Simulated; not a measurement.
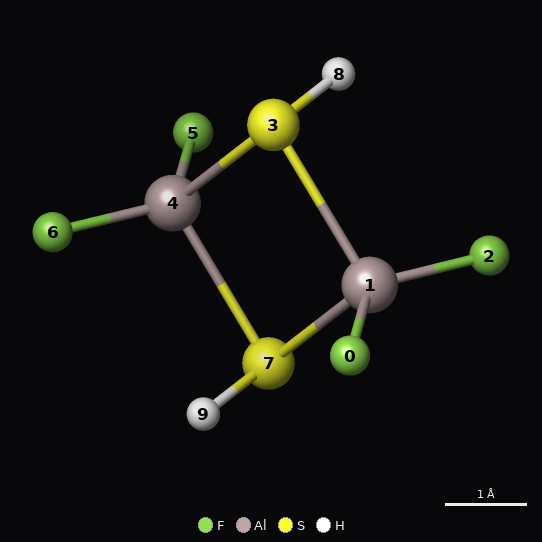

The structure as it stands in the input. Atoms are numbered from 0, in the order of the input.

Input file:

```yaml
crystal:
  periodic: [false, false, false]
  atoms:
    - {symbol: F, position_ang: [0.739050, -2.644479, 0.001101]}
    - {symbol: Al, position_ang: [0.737673, -1.162630, 0.712792]}
    - {symbol: F, position_ang: [1.474262, -0.848698, 2.148594]}
    - {symbol: S, position_ang: [-1.462031, -0.393461, 0.873105]}
    - {symbol: Al, position_ang: [-0.719557, 1.153587, -0.711853]}
    - {symbol: F, position_ang: [-0.715319, 2.631437, 0.008270]}
    - {symbol: F, position_ang: [-1.459435, 0.849884, -2.148065]}
    - {symbol: S, position_ang: [1.477966, 0.379108, -0.878438]}
    - {symbol: H, position_ang: [-1.175224, 0.422563, 1.906400]}
    - {symbol: H, position_ang: [1.185715, -0.438611, -1.908904]}
basis:
  gaussian: {orbitals: "6-31G*"}
hamiltonian: {xc: {name: revPBE}, dispersion: d4}
md: {timestep: 2 fs, n_steps: 50, ensemble: nve, temperature: 700, initial_velocities: maxwell_boltzmann, seed: 418}
```

It was started with:

```sh
dft run in.yaml --threads 4 --pin off --events-out ev --progress --plain --max-ram 11315MiB
```

What the program printed (its end):

```
mean field -45763.02624467 eV, -1681.7601951982 hartree, gradient 8.0e-6 eV, S^2 0.000000; 1 other end points of the search recorded, 0 dependent functions left out
the calculation of the forces begins
reference -45763.02631992 eV, -1681.7601979639 hartree; 48, 48 occupied and 92, 92 virtual orbitals, 1428 factors
md step    50: t =   100.00 fs  T =   234.8 K  F+E_penalty+E_count = -45763.88359341 eV  E_kin = 0.242805 eV  conserved = -45763.64078847 eV  (30 SCF iters, 7 dispersion substeps)
Total energy: -45763.88366867 eV, -1681.7917049491 hartree
Atom 0 at     1.058147    -2.733224    -0.072689 Å, force    -0.663378     2.093243     0.927870 eV/Å
Atom 1 at     0.743900    -1.137788     0.680044 Å, force     0.859086    -3.715841    -0.136013 eV/Å
Atom 2 at     1.290444    -1.059518     2.281407 Å, force    -0.036496     0.327949    -0.488005 eV/Å
Atom 3 at    -1.397397    -0.344685     0.923977 Å, force    -1.242274    -0.707600    -0.852565 eV/Å
Atom 4 at    -0.797889     1.197560    -0.694065 Å, force     0.571972     0.259565    -0.048271 eV/Å
Atom 5 at    -0.628472     2.788427    -0.232167 Å, force    -0.113252     0.100582     0.318888 eV/Å
Atom 6 at    -1.601802     0.878360    -2.100008 Å, force    -0.337211    -0.259980    -0.485665 eV/Å
Atom 7 at     1.411755     0.339380    -0.834934 Å, force     0.725609     1.324934    -0.824353 eV/Å
Atom 8 at    -0.901116     0.276309     1.961373 Å, force     0.352835     0.842781     1.325473 eV/Å
Atom 9 at     1.388566    -0.271679    -2.051672 Å, force    -0.116889    -0.265634     0.262640 eV/Å
Dipole moment:    -0.106987     0.185389    -0.049894 e Å
```

The run converged.

Cost: the run behind this (10 atoms in its input) took 97 s on 4 threads of Intel Xeon Platinum 8259CL. The host was shared, and the program was a development build.
